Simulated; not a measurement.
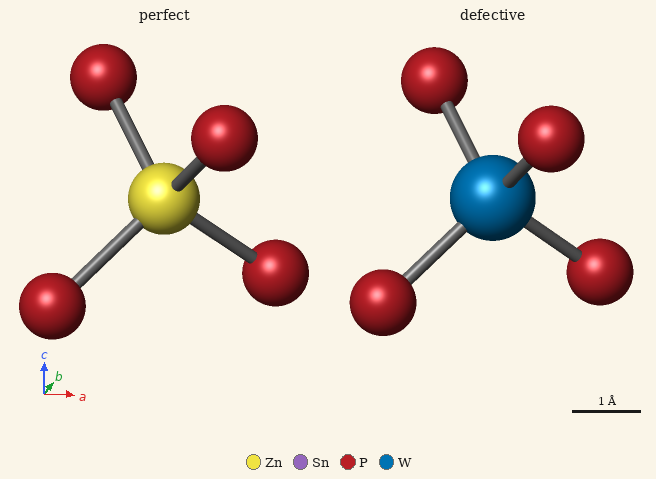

Left: perfect ZnSnP2. Right: the same region with one point defect, after relaxing the atoms in a supercell of 64 sites. A ball-and-stick model of the atoms within 3.8 Å of one point, seen slightly off an axis.

Level of theory: DFT, PBEsol, PAW, plane waves. Set-up: plane-wave cutoff 420 eV; k-point mesh 1 × 1 × 1; mesh shifted by (0.25, 0.25, 0.25); no spin polarisation. Fermi-Dirac smearing of 0.01 eV. The axes drawn are those of the host's conventional cell.

Which defect is it?

A zinc atom is replaced by tungsten.

The charge state of the cell is 0.

What does the relaxation do around it?

In the host the Zn atom has 4 P at 2.36 Å; the W atom ends with 4 P at 2.30 to 2.32 Å. Of the host's atoms, a phosphorus atom moves furthest from its site, by 0.09 Å.

Time and hardware: the PBEsol relaxation behind this (64 atoms in its input) took 9.6 s (wall time) on one NVIDIA GB300 GPU, with 8 threads of Arm Neoverse V2. The machine was shared, so the time is rough. The program was a development build.
